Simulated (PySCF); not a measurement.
# C$_{4}$H$_{7}$BOSi$_{2}$: what the fields show

The calculation's input:

```
{"job": {"kind": "uv", "xc": "PBE0", "basis": "def2-SVPD", "nstates": 8, "ntriplets": 3}, "charge": 0, "multiplicity": 1}
B     -2.732136    -0.013658     0.687365
C     -1.258609     0.209286     0.418646
C     -0.135243     0.225965     1.147152
Si     1.448549     0.583757     0.193151
C      2.614973    -0.851601     0.129475
C      3.377611    -1.780464     0.107253
O      0.733351     0.749972    -1.295158
Si    -0.874530     0.556200    -1.435301
H     -3.194208    -1.085380     0.587636
H     -3.432244     0.899349     0.910034
H     -0.166298     0.044191     2.214114
H      2.141616     1.843230     0.447894
H      4.042832    -2.595751     0.080803
H     -1.437526     1.813533    -1.916284
H     -1.132553    -0.590638    -2.298693
```

Run with:

```sh
OMP_NUM_THREADS=1 python probes_run.py task.json out
```

Geometry: GFN2-xTB.

Theory: PBE0/def2-SVPD, SCF density, gas phase in PySCF.

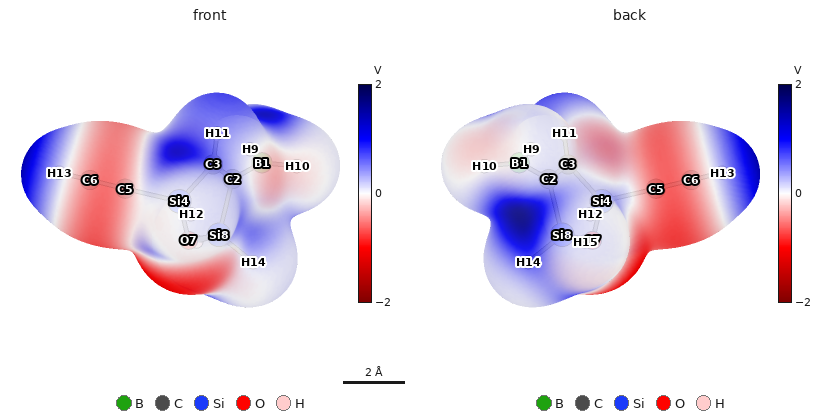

Figure 1. The electrostatic potential painted on the density surface at 0.001 e/bohr³, seen from the front and from behind; the colour scale runs from red (negative) to blue (positive).

Q: Describe the electrostatic potential map.

A: The most negative region (about −1.0 V) lies over O7, the most positive (about +1.6 V) over B1 and Si8. O7 is a likely acceptor of a hydrogen bond.

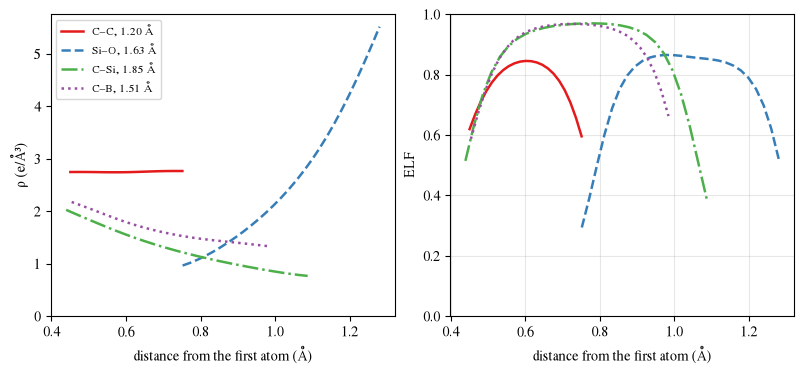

Figure 2. Electron density and electron localisation function along straight lines between neighbouring atoms. The curves leave out the atomic cores.

Q: Compare the contacts.

A: C–C (1.20 Å): the density is about 2.7 e/Å³ at the midpoint; the ELF peaks at about 0.85 between the atoms (a multiple bond).
Si–O (1.63 Å): the density is about 1.1 e/Å³ at the midpoint; the ELF peaks at about 0.85 between the atoms: a short, strongly polar bond.
C–Si (1.85 Å): ρ is about 0.94 e/Å³ halfway; the ELF peaks at about 0.95 between the atoms, as expected for a shared electron pair.
C–B (1.51 Å): ρ is about 1.5 e/Å³ halfway; the ELF peaks at about 0.95 between the atoms, as expected for a covalent bond.

Cost: the TDDFT PBE0/def2-SVPD run behind this (15 atoms in its input) needed 53 s on one thread of Arm Neoverse V2, with a peak memory of 0.92 GiB. The host was shared with other jobs, which can slow a run.
